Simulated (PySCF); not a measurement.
# CH6GeO2Si: a tour of settings, part 2 of 2

PySCF 2.14.0. Atoms count from 0.

## 5. J couplings: LC-wPBE/pcSseg-1

What the job is given:

```
{"job": {"kind": "j", "xc": "LC-wPBE", "basis": "pcSseg-1", "scf": {"max_cycle": 84}}, "charge": 0, "multiplicity": 1}
O      2.650284    -0.383830     0.794344
C      1.539232    -0.078479     0.452092
O      1.169853     1.204243     0.288064
Si     0.047832    -1.220686     0.061374
Ge    -1.556736     0.381091    -0.474889
H      1.897730     1.821004     0.477051
H      0.451598    -2.111762    -1.027392
H     -0.215324    -2.018305     1.260466
H     -1.866140     1.347901     0.624376
H     -1.212403     1.248160    -1.644515
H     -2.900502    -0.186666    -0.836935
```

Method: LC-wPBE/pcSseg-1 indirect spin-spin coupling, non-relativistic, gas phase.

The log of the run:

```text
final grid: 90824 points
cycle   1  E = -2557.7230255488  dE = -3.960e-02  |g| = 1.299e+00  |ddm| = 3.080e+00
cycle   2  E = -2557.6491539227  dE =  7.387e-02  |g| = 1.456e+00  |ddm| = 1.303e+00
cycle   3  E = -2557.9358708141  dE = -2.867e-01  |g| = 2.023e-01  |ddm| = 7.702e-01
cycle   4  E = -2557.9419054083  dE = -6.035e-03  |g| = 8.336e-02  |ddm| = 1.392e-01
cycle   5  E = -2557.9429938453  dE = -1.088e-03  |g| = 1.067e-02  |ddm| = 5.035e-02
cycle   6  E = -2557.9430383497  dE = -4.450e-05  |g| = 5.374e-03  |ddm| = 1.943e-02
cycle   7  E = -2557.9430444750  dE = -6.125e-06  |g| = 1.781e-03  |ddm| = 5.663e-03
cycle   8  E = -2557.9430456591  dE = -1.184e-06  |g| = 4.611e-04  |ddm| = 3.337e-03
cycle   9  E = -2557.9430457669  dE = -1.078e-07  |g| = 1.333e-04  |ddm| = 1.159e-03
cycle  10  E = -2557.9430457772  dE = -1.036e-08  |g| = 3.976e-05  |ddm| = 3.283e-04
cycle  11  E = -2557.9430457780  dE = -7.794e-10  |g| = 1.112e-05  |ddm| = 7.871e-05
converged SCF energy = -2557.9430457780

Indirect spin-spin couplings (Hz)
  i      j    bonds     total        FC       PSO       DSO        SD
  0 O    1 C    1     12.341    -3.714    16.167    -0.111         -
  0 O    3 Si   2      4.909     3.925     0.098    -0.015     0.900
  0 O    5 H    3      1.697    -1.123     2.790     0.029         -
  0 O    6 H    3     -0.391    -0.408    -0.042     0.059         -
  0 O    7 H    3     -0.388    -0.404    -0.041     0.057         -
  0 O    8 H    4      0.157     0.034    -0.027     0.149         -
  0 O    9 H    4      0.156     0.032    -0.027     0.151         -
  0 O   10 H    4     -0.409    -0.589    -0.096     0.275         -
  1 C    2 O    1     30.243    23.753     6.658    -0.168         -
  1 C    3 Si   1    -88.511   -87.169     0.617    -0.183    -1.776
  1 C    5 H    2     -5.755    -4.351    -0.913    -0.491         -
  1 C    6 H    2     -0.269    -0.239    -0.132     0.102         -
  1 C    7 H    2     -0.250    -0.221    -0.134     0.104         -
  1 C    8 H    3     -1.005    -0.927    -0.039    -0.039         -
  1 C    9 H    3     -1.006    -0.924    -0.038    -0.044         -
  1 C   10 H    3      5.782     6.268     0.143    -0.628         -
  2 O    3 Si   2     33.933    34.223    -0.255     0.016    -0.050
  2 O    5 H    1    -75.331   -65.695    -9.169    -0.466         -
  2 O    6 H    3     -3.083    -3.169    -0.061     0.147         -
  2 O    7 H    3     -3.127    -3.213    -0.061     0.147         -
  2 O    8 H    4     -1.879    -1.879     0.168    -0.169         -
  2 O    9 H    4     -1.842    -1.843     0.166    -0.165         -
  2 O   10 H    4     -2.628    -2.989    -0.071     0.432         -
  3 Si   5 H    3     -9.928    -9.957    -0.336     0.442    -0.076
  3 Si   6 H    1   -208.973  -209.116     0.821    -0.384    -0.295
  3 Si   7 H    1   -209.127  -209.270     0.821    -0.384    -0.294
  3 Si   8 H    2     -3.833    -4.145    -0.049     0.429    -0.068
  3 Si   9 H    2     -3.910    -4.224    -0.050     0.432    -0.068
  3 Si  10 H    2     -8.225    -8.488    -0.056     0.416    -0.097
  5 H    6 H    4      0.820     1.287     1.416    -1.883         -
  5 H    7 H    4      0.840     1.307     1.416    -1.882         -
  5 H    8 H    5      0.222     0.038     0.856    -0.671         -
  5 H    9 H    5      0.211     0.038     0.859    -0.686         -
  5 H   10 H    5     -1.213     0.385     1.287    -2.886         -
  6 H    7 H    2     -4.412    -3.540     0.785    -1.657         -
  6 H    8 H    3      8.021    10.132     1.000    -3.111         -
  6 H    9 H    3     -1.308    -0.755     0.247    -0.801         -
  6 H   10 H    3     -1.711    -1.010     0.325    -1.026         -
  7 H    8 H    3     -1.323    -0.766     0.250    -0.807         -
  7 H    9 H    3      8.044    10.156     1.000    -3.112         -
  7 H   10 H    3     -1.706    -1.014     0.321    -1.013         -
  8 H    9 H    2     -9.421    -6.735     1.012    -3.698         -
  8 H   10 H    2     -7.374    -4.791     1.036    -3.619         -
  9 H   10 H    2     -7.354    -4.768     1.037    -3.624         -
```

Wall time 25 s (1 thread of Arm Neoverse V1, shared host); peak memory 0.71 GiB.

The cap on cycles was not reached: the SCF converged in 11 cycles.

The basis is not made for couplings: without tight functions at the nuclei these values are rough.

A choice of the couplings up to four bonds, sorted by the number of bonds, with means over like pairs; isotopes 13C, 1H, 17O, 29Si:

```csv
pair,bonds,J (Hz),Fermi contact (Hz),dihedral (°)
Si3–H6,1,-209.1,-209.2,–
C1–Si3,1,-88.5,-87.2,–
O2–H5,1,-75.3,-65.7,–
C1–O2,1,30.2,23.8,–
O0–C1,1,12.3,-3.7,–
O2–Si3,2,33.9,34.2,–
H8–H9,2,-8.0,-5.4,–
C1–H5,2,-5.8,-4.4,–
Si3–H8,2,-5.3,-5.6,–
O0–Si3,2,4.9,3.9,–
H6–H7,2,-4.4,-3.5,–
Si3–H5,3,-9.9,-10.0,180
O2–H6,3,-3.1,-3.2,121
O0–H5,3,1.7,-1.1,0
H6–H8,3,1.7,2.8,–
C1–H8,3,1.3,1.5,–
O2–H8,4,-2.1,-2.2,–
```

The spin-dipole term was solved for some atoms only; pairs without it lack that part.

The response was solved for the nuclei of C, H, Si alone, so couplings that need other nuclei can be missing.

Quadrupole couplings from the field gradients of the same density:

```csv
atom,isotope,eQq/h (MHz),η
O0,17O,9.763,0.29
O2,17O,-9.733,0.41
Ge4,73Ge,3.893,0.76
```

Shifts (PBE0/pcSseg-1, unscaled) and these couplings together give the proton spectrum at 300 MHz below.

¹H NMR δ 6.58 (br s, 1H), 4.37 (q, J = 1.7 Hz, 2H), 3.32 (t, J = 1.7 Hz, 3H). The letters are first-order; like nuclei with unlike couplings give more lines.

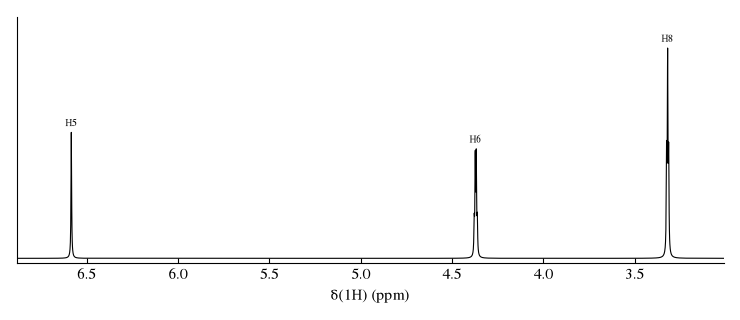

Simulated proton spectrum at 300 MHz, by exact diagonalisation of each spin system; lines 1.2 Hz wide, exchangeable protons uncoupled.

## 6. Spin-spin couplings: HF/pcseg-1

Settings changed since step 5:

```diff
@@ -1,2 +1,2 @@
-{"job": {"kind": "j", "xc": "LC-wPBE", "basis": "pcSseg-1", "scf": {"max_cycle": 84}}, "charge": 0, "multiplicity": 1}
+{"job": {"kind": "j", "xc": "HF", "basis": "pcseg-1"}, "charge": 0, "multiplicity": 1}
 O      2.650284    -0.383830     0.794344
```

Method: HF/pcseg-1 indirect spin-spin coupling, non-relativistic, gas phase.

The log of the run:

```text
final grid: 90824 points
cycle   1  E = -2554.8813315228  dE = -8.723e-04  |g| = 7.710e-01  |ddm| = 3.284e+00
cycle   2  E = -2554.9706667432  dE = -8.934e-02  |g| = 5.677e-01  |ddm| = 9.606e-01
cycle   3  E = -2555.0299250808  dE = -5.926e-02  |g| = 7.699e-02  |ddm| = 3.978e-01
cycle   4  E = -2555.0321455576  dE = -2.220e-03  |g| = 3.647e-02  |ddm| = 1.157e-01
cycle   5  E = -2555.0325522016  dE = -4.066e-04  |g| = 9.572e-03  |ddm| = 4.310e-02
cycle   6  E = -2555.0326121291  dE = -5.993e-05  |g| = 4.444e-03  |ddm| = 1.869e-02
cycle   7  E = -2555.0326276833  dE = -1.555e-05  |g| = 1.568e-03  |ddm| = 1.133e-02
cycle   8  E = -2555.0326294163  dE = -1.733e-06  |g| = 4.584e-04  |ddm| = 3.762e-03
cycle   9  E = -2555.0326295666  dE = -1.503e-07  |g| = 8.657e-05  |ddm| = 1.185e-03
cycle  10  E = -2555.0326295721  dE = -5.551e-09  |g| = 1.815e-05  |ddm| = 2.517e-04
cycle  11  E = -2555.0326295723  dE = -1.983e-10  |g| = 4.722e-06  |ddm| = 5.237e-05
converged SCF energy = -2555.0326295723

Indirect spin-spin couplings (Hz)
  i      j    bonds     total        FC       PSO       DSO        SD
  0 O    1 C    1    -22.950   -40.794    17.957    -0.113         -
  0 O    3 Si   2      0.473    -0.852     0.084    -0.014     1.256
  0 O    5 H    3      3.898     1.305     2.567     0.026         -
  0 O    6 H    3     -2.764    -2.775    -0.046     0.057         -
  0 O    7 H    3     -2.748    -2.758    -0.045     0.055         -
  0 O    8 H    4      0.404     0.249     0.008     0.147         -
  0 O    9 H    4      0.402     0.246     0.008     0.148         -
  0 O   10 H    4     -0.556    -0.782    -0.047     0.274         -
  1 C    2 O    1     18.643    12.127     6.689    -0.173         -
  1 C    3 Si   1   -118.499  -116.493     0.242    -0.180    -2.068
  1 C    5 H    2     -9.694    -8.266    -0.941    -0.488         -
  1 C    6 H    2     -3.444    -3.469    -0.073     0.099         -
  1 C    7 H    2     -3.404    -3.431    -0.074     0.100         -
  1 C    8 H    3     -1.545    -1.447    -0.060    -0.038         -
  1 C    9 H    3     -1.541    -1.438    -0.059    -0.043         -
  1 C   10 H    3      6.856     7.440     0.043    -0.627         -
  2 O    3 Si   2     27.605    27.869    -0.216     0.016    -0.063
  2 O    5 H    1   -107.637   -98.257    -8.880    -0.500         -
  2 O    6 H    3     -2.617    -2.704    -0.059     0.146         -
  2 O    7 H    3     -2.666    -2.753    -0.060     0.147         -
  2 O    8 H    4     -2.249    -2.230     0.146    -0.164         -
  2 O    9 H    4     -2.194    -2.178     0.144    -0.160         -
  2 O   10 H    4     -2.775    -3.201    -0.007     0.433         -
  3 Si   5 H    3     -9.338    -9.417    -0.240     0.441    -0.121
  3 Si   6 H    1   -247.286  -247.639     1.019    -0.377    -0.289
  3 Si   7 H    1   -247.478  -247.832     1.019    -0.377    -0.288
  3 Si   8 H    2     -0.673    -1.044     0.041     0.429    -0.098
  3 Si   9 H    2     -0.780    -1.154     0.041     0.431    -0.098
  3 Si  10 H    2     -6.870    -7.152     0.006     0.416    -0.140
  5 H    6 H    4      0.754     1.569     1.067    -1.881         -
  5 H    7 H    4      0.777     1.591     1.067    -1.881         -
  5 H   10 H    5     -1.814     0.246     0.824    -2.884         -
  6 H    7 H    2     -8.954    -7.780     0.484    -1.657         -
  6 H    8 H    3      9.530    12.138     0.498    -3.106         -
  6 H    9 H    3     -2.174    -1.520     0.145    -0.800         -
  6 H   10 H    3     -2.578    -1.739     0.185    -1.024         -
  7 H    8 H    3     -2.186    -1.527     0.146    -0.805         -
  7 H    9 H    3      9.555    12.164     0.498    -3.106         -
  7 H   10 H    3     -2.583    -1.754     0.183    -1.012         -
  8 H    9 H    2    -19.946   -16.788     0.517    -3.675         -
  8 H   10 H    2    -15.920   -12.876     0.553    -3.597         -
  9 H   10 H    2    -15.900   -12.853     0.554    -3.601         -
```

It took 7.9 s on 1 thread of Arm Neoverse V1, shared host; peak memory 0.66 GiB.

A normal end doesn't make this result sound: Hartree-Fock couplings across multiple bonds can't be trusted. Its HOMO lies at -11.23 eV, against -10.43 eV in step 5 (LC-wPBE/pcSseg-1), a different level, so the two don't compare directly.

## 7. Comparing the runs: NMR shifts

Shifts (ppm), means over like atoms, with basis size and wall time:

```csv
run,C1,H5,H6,H8,O0,O2,Si3,functions,time
PBE0/pcSseg-1,182.1,6.58,4.37,3.32,520.6,254.1,-75.9,146,15 s
KT2/3-21G,142.8,5.57,4.34,3.58,415.5,184.7,-47.5,74,9.5 s
```

## 8. Summary of results

What follows sums up all 2 parts.

| quantity | value |
| --- | --- |
| ¹³C shifts against TMS (PBE0/pcSseg-1) | 182.1 ppm |
| ¹H shifts against TMS (PBE0/pcSseg-1, means over atoms taken as alike) | 6.58, 4.37, 3.32 ppm |
| ¹⁷O shifts against H2O (PBE0/pcSseg-1) | 520.6, 254.1 ppm |
| ²⁹Si shifts against TMS (PBE0/pcSseg-1) | -75.9 ppm |
| ⁷³Ge shifts against GeMe4 (PBE0/pcSseg-1) | -365 ppm |
| lowest singlet (CAM-B3LYP/def2-SVPD) | 5.08 eV (244 nm), f = 0.001 |
| largest coupling of the table (LC-wPBE/pcSseg-1) | ¹J(Si,H) Si3–H6, -209.1 Hz |
| range of the shift of O0 | 415.5 to 520.6 ppm |
| property runs in this session | 5, of which 0 failed and 1 gave unsound results |

**Reading.** Single values in the summary come from the first run of each kind that ended normally (PBE0/pcSseg-1; CAM-B3LYP/def2-SVPD; LC-wPBE/pcSseg-1), which need not be the best level. At PBE0/pcSseg-1: The widest tensor belongs to O0: span 762 ppm, with a paramagnetic part of -584 ppm. The first singlet state (HOMO→LUMO 0.85) lies at 5.08 eV and is weak. In the run at LC-wPBE/pcSseg-1, the largest coupling of the table is Si3–H6 (mean over like pairs), -209.1 Hz, of which the Fermi-contact term gives -209.2 Hz. Couplings across rotatable bonds belong to this one conformer; where others are populated, the observed values are averages. The acid proton is that of the lone molecule; in solution hydrogen bonds move it to about 10 to 13 ppm. Among the atoms with a shift in every run: In ppm, O0 moves most: its shift spreads over 105.1 ppm, from 415.5 (KT2/3-21G) to 520.6 (PBE0/pcSseg-1). Spin-orbit coupling is left out, which matters for shieldings and couplings at and beside the heavy atoms. Couplings from bases without tight functions are rough.
